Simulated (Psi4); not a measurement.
**CCSD/cc-pVTZ run of LiCl (SMILES [Li][Cl])**

Aim: the energy change on altering one bond length of LiCl at CCSD/cc-pVTZ, from 2 runs. 

The calculation is run with Psi4 1.11.

2 further runs of the same task are left out: 2 that didn't finish.

## (1) The molecule

The species is LiCl (2 atoms), meant as a singlet with charge 0. SMILES: `[Li][Cl]`. The shape is that of a PBE0-D4/def2-TZVP optimisation.

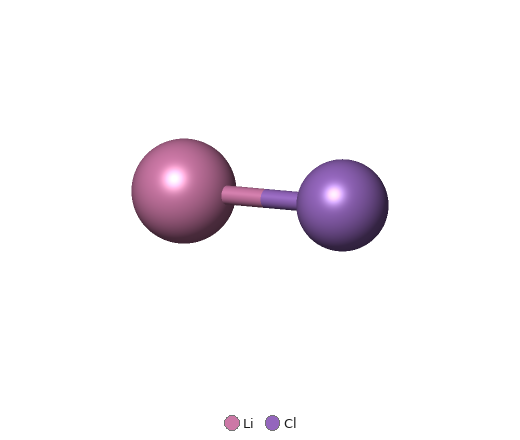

Viewed from a chosen angle; lithium pink, chlorine purple.

## (2) A single-point energy at CCSD/cc-pVTZ

Contents of clli.dat:

```
memory 2200 MB

molecule {
  0 1
  Li     0.857060    -0.306110     0.430800
  Cl    -0.857060     0.306110    -0.430800
  symmetry c1
}

set {
  basis cc-pVTZ
  puream true
  e_convergence 1e-09
  d_convergence 1e-08
  scf_type pk
  num_frozen_docc 5
}

energy('ccsd')
```

On the command line:

```bash
$ psi4 -n 1 clli.dat clli.out
```

clli.out:

```text
[...]
  Running in c1 symmetry.
[...]
  Nuclear repulsion =   13.401573267131242
[...]
  Multiplicity = 1
[...]
  Nalpha       = 10
  Nbeta        = 10
[...]
    Number of basis functions: 64
[...]
   @RHF iter   1:  -467.00525251512545   -4.65347e-01   4.33760e-03 DIIS/ADIIS
[...]
   @RHF iter   9:  -467.05106990454334   -1.34150e-11   6.68302e-09 DIIS
[...]
    Orbital Energies [Eh]
    ---------------------
    Doubly Occupied:
       1A   -104.727198     2A    -10.453538     3A     -7.919700
       4A     -7.919441     5A     -7.919441     6A     -2.479784
       7A     -0.971983     8A     -0.407260     9A     -0.379150
      10A     -0.379150
[...]
  @RHF Final Energy:  -467.05106990454334
   => Energetics <=
    Nuclear Repulsion Energy =             13.4015732671312424
    One-Electron Energy =                -673.7919990367456649
    Two-Electron Energy =                 193.3393558650711554
    Total Energy =                       -467.0510699045432830
[...]
 Multipole Moments:
 ------------------------------------------------------------------------------------
     Multipole            Electronic (a.u.)      Nuclear  (a.u.)        Total (a.u.)
 ------------------------------------------------------------------------------------
 L = 1.  Multiply by 2.5417464519 to convert [e a0] to [Debye]
 Dipole X            :          0.0000000           -0.0000000            0.0000000
 Dipole Y            :         -0.0000000            0.0000000           -0.0000000
 Dipole Z            :          4.1210106           -1.3020944            2.8189161
 Magnitude           :                                                    2.8189161
[...]
      * MP2 total energy                      = -467.264850065881888
[...]
      * CCSD total energy                     = -467.283030826505808
[...]
```

Run time: 51 s. Hardware: 1 thread of Intel Xeon at 2.50GHz (Skylake/Cascade Lake), shared host; peak memory 0.45 GiB.

## (3) The distorted shape, same level

Contents of run.py:

```python
import psi4

psi4.set_memory(2200000000)
psi4.set_num_threads(1)
psi4.core.set_output_file('clli.out', False)

molecule = psi4.geometry("""
0 1
Li     2.228328    -0.795876     1.120066
Cl    -0.857060     0.306110    -0.430800
units angstrom
symmetry c1
""")

psi4.set_options({
    'basis': 'cc-pVTZ',
    'puream': True,
    'e_convergence': 1e-09,
    'd_convergence': 1e-08,
    'scf_type': 'pk',
    'num_frozen_docc': 5,
})

e = psi4.energy('ccsd', molecule=molecule)
print(f'total energy {e:.8f} hartree = {e * 27.211386:.5f} eV')
for k, v in sorted(psi4.core.scalar_variables().items()):
    print(f'{k:45s} {v:18.10f}')
```

On the command line:

```bash
$ python run.py
```

clli.out:

```text
[...]
  Running in c1 symmetry.
[...]
  Nuclear repulsion =    7.445385982733059
[...]
  Multiplicity = 1
[...]
  Nalpha       = 10
  Nbeta        = 10
[...]
    Number of basis functions: 64
[...]
   @RHF iter   1:  -466.90491053362609   -4.50496e-01   4.47178e-03 ADIIS/DIIS
[...]
   @RHF iter  10:  -466.96210742168063   -7.44649e-12   3.31562e-09 DIIS
[...]
    Orbital Energies [Eh]
    ---------------------
    Doubly Occupied:
       1A   -104.655042     2A    -10.379496     3A     -7.845586
       4A     -7.845288     5A     -7.845288     6A     -2.619612
       7A     -0.882468     8A     -0.299318     9A     -0.298923
      10A     -0.298923
[...]
  @RHF Final Energy:  -466.96210742168063
   => Energetics <=
    Nuclear Repulsion Energy =              7.4453859827330593
    One-Electron Energy =                -662.8750981453185886
    Two-Electron Energy =                 188.4676047409048181
    Total Energy =                       -466.9621074216806846
[...]
 Multipole Moments:
 ------------------------------------------------------------------------------------
     Multipole            Electronic (a.u.)      Nuclear  (a.u.)        Total (a.u.)
 ------------------------------------------------------------------------------------
 L = 1.  Multiply by 2.5417464519 to convert [e a0] to [Debye]
 Dipole X            :          0.0000000           -0.0000000            0.0000000
 Dipole Y            :          0.0000000            0.0000000            0.0000000
 Dipole Z            :          8.3016761           -2.3437487            5.9579274
 Magnitude           :                                                    5.9579274
[...]
      * MP2 total energy                      = -467.174478020506456
[...]
      * CCSD total energy                     = -467.192179905550233
```

Standard output:

```text
total energy -467.19217991 hartree = -12712.94674 eV
CC D1 DIAGNOSTIC                                    0.0355713140
CC D2 DIAGNOSTIC                                    0.1493409521
CC NEW D1 DIAGNOSTIC                                0.0355713140
CC T1 DIAGNOSTIC                                    0.0124637318
CCSD CORRELATION ENERGY                            -0.2300724839
CCSD DOUBLES ENERGY                                -0.2300724839
CCSD ITERATIONS                                    18.0000000000
CCSD OPPOSITE-SPIN CORRELATION ENERGY              -0.1824293981
CCSD SAME-SPIN CORRELATION ENERGY                  -0.0476430858
CCSD SINGLES ENERGY                                 0.0000000000
CCSD TOTAL ENERGY                                -467.1921799056
CURRENT CORRELATION ENERGY                         -0.2300724839
CURRENT ENERGY                                   -467.1921799056
CURRENT REFERENCE ENERGY                         -466.9621074217
DD SOLVATION ENERGY                                 0.0000000000
HF KINETIC ENERGY                                 466.8376927264
HF POTENTIAL ENERGY                              -933.7998001481
HF TOTAL ENERGY                                  -466.9621074217
HF VIRIAL RATIO                                     2.0002665052
MP2 CORRELATION ENERGY                             -0.2123705988
MP2 DOUBLES ENERGY                                 -0.2123705988
MP2 OPPOSITE-SPIN CORRELATION ENERGY               -0.1618928732
MP2 SAME-SPIN CORRELATION ENERGY                   -0.0504777256
MP2 SINGLES ENERGY                                 -0.0000000000
MP2 TOTAL ENERGY                                 -467.1744780205
NUCLEAR REPULSION ENERGY                            7.4453859827
ONE-ELECTRON ENERGY                              -662.8750981453
PCM POLARIZATION ENERGY                             0.0000000000
PE ENERGY                                           0.0000000000
SCF ITERATION ENERGY                             -466.9621074217
SCF ITERATIONS                                     10.0000000000
SCF TOTAL ENERGY                                 -466.9621074217
TWO-ELECTRON ENERGY                               188.4676047409
```

Run time: 46 s. Hardware: 1 thread of Intel Xeon at 2.50GHz (Skylake/Cascade Lake), shared host; peak memory 0.45 GiB.

## (4) Summary of results

At CCSD/cc-pVTZ, 5 core orbitals frozen:

| quantity | value |
| --- | --- |
| first shape: total energy | -467.28303 Eh |
| first shape: HOMO energy (Hartree–Fock orbitals) | -10.32 eV |
| first shape: LUMO energy (Hartree–Fock orbitals) | -0.26 eV |
| first shape: HOMO–LUMO gap (Hartree–Fock orbitals) | 10.05 eV |
| first shape: correlation energy (5 core orbitals frozen) | -232.0 mEh |
| first shape: T1 diagnostic | 0.006 |
| distorted shape: total energy | -467.19218 Eh |
| distorted shape: HOMO energy (Hartree–Fock orbitals) | -8.13 eV |
| distorted shape: LUMO energy (Hartree–Fock orbitals) | -1.63 eV |
| distorted shape: HOMO–LUMO gap (Hartree–Fock orbitals) | 6.50 eV |
| distorted shape: correlation energy (5 core orbitals frozen) | -230.1 mEh |
| distorted shape: T1 diagnostic | 0.012 |
| energy change with the Li1–Cl2 bond stretched from 2.014 to 3.625 Å | 2.472 eV |

**Reading.** With the Li1–Cl2 bond stretched from 2.014 to 3.625 Å the energy rises by 2.47 eV (239 kJ/mol). The first shape isn't relaxed at this level, so the change isn't measured from a minimum.
